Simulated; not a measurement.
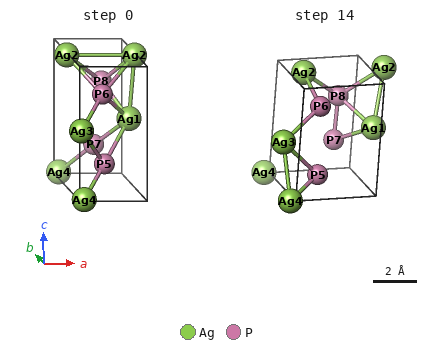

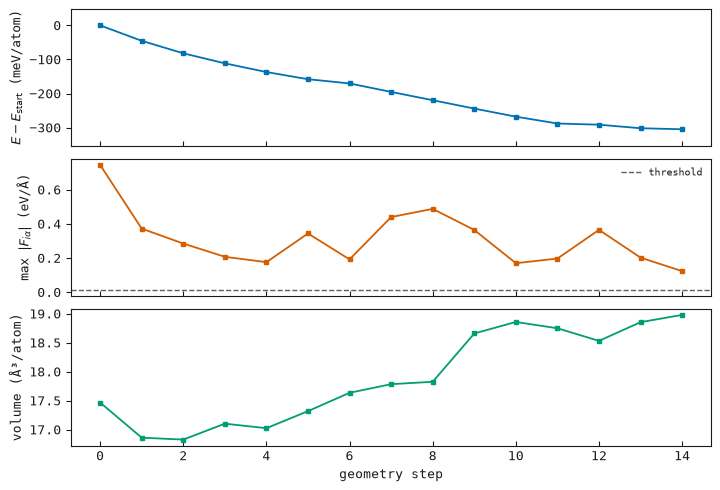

First and last geometry of a relaxation of crystalline AgP (built on the caesium chloride_221 type) (coarse preliminary run), with the history of the run. A ball-and-stick model of the cell of the calculation, seen slightly off an axis.

Level of theory: DFT PBE, scalar-relativistic, plane waves, PAW.

Input file:
```yaml
crystal:
  lattice:
    - [3.2595768266, -0.0534270165, -0.0562758167]
    - [-0.1068540331, 6.564138156, -0.0005759348]
    - [-0.1125516334, -0.0005759348, 6.534593101]
  atoms:
    - { symbol: Ag, position: [-0.0861401473, 0.4886823707, 0.5135781502] }
    - { symbol: Ag, position: [-0.004636849, 0.4908546027, 0.984901934] }
    - { symbol: Ag, position: [1.0356274098, 1.0179614115, 0.5165226234] }
    - { symbol: Ag, position: [0.0690685763, 0.0021038584, 0.0101785558] }
    - { symbol: P, position: [0.4554823396, 0.2384266273, 0.2276671638] }
    - { symbol: P, position: [0.4397328925, 0.2732309803, 0.7385379758] }
    - { symbol: P, position: [0.4885171668, 0.7425948587, 0.2683925153] }
    - { symbol: P, position: [0.6023486113, 0.7461452904, 0.7402210817] }
basis:
  ecutwfc: 420
kpoints:
  mp_grid: { grid: [8, 4, 4] }
hamiltonian:
  xc: pbe
scf:
  occupations: { method: gaussian, width: 0.1 }
output:
  forces: true
  stress: true
  eigenvalues: true
relax:
  adjacent_minimum: "off"
  f_tol: 0.015
  max_steps: 120
  cell: { stress_tol: 0.15 }
```

Launched with:
```bash
dft run input.yaml --threads 1 --pin off --max-ram 2560MiB --backend cpu --events-out ev --progress --plain --runs-dir out
```

**Did the run converge, and what did it change?**

The run was cut off at its time limit before the relaxation converged, so the last structure is only a point on the way. After 14 geometry steps the energy has fallen by 305 meV per atom. Largest force component: 0.74 eV/Å at the start, 0.12 eV/Å at the end. The pressure goes from 1.22 to 0.10 GPa. The atom that moves furthest relative to the cell is Ag2 (0.96 Å along [2 1 0]). Largest moves by element: Ag 0.96 Å, P 0.86 Å. Cell: a 3.261 → 3.875 Å (+18.8 %), b 6.565 → 7.197 Å (+9.6 %), c 6.536 → 5.475 Å (−16.2 %), α 90.0° → 91.8°, β 92.0° → 84.3°, γ 91.9° → 90.4°. Volume +8.7 %. Among the contacts that change: Ag2–P6 2.747 → 4.456 Å, Ag3–P8 2.961 → 4.488 Å, Ag2–P5 2.892 → 4.193 Å, Ag3–P7 2.901 → 4.196 Å. New bonds form: Ag1–Ag2 (3.47 → 2.83 Å), P5–P6 (3.20 → 2.16 Å), P7–P8 (3.09 → 2.15 Å). Among the angles between lasting bonds that change: Ag2–P7–Ag3 173.6° → 134.0°, Ag2–P6–Ag4 72.7° → 110.7°, P6–Ag3–P7 174.1° → 136.6°. The space group stays P1 (No. 1).

Timing: the PBE cell relaxation behind this (8 atoms in its input) was stopped at its time limit after 18 min of wall time on one thread of Arm Neoverse V1, with a peak memory of 0.66 GiB. The host was shared with other jobs. The program was a development build.
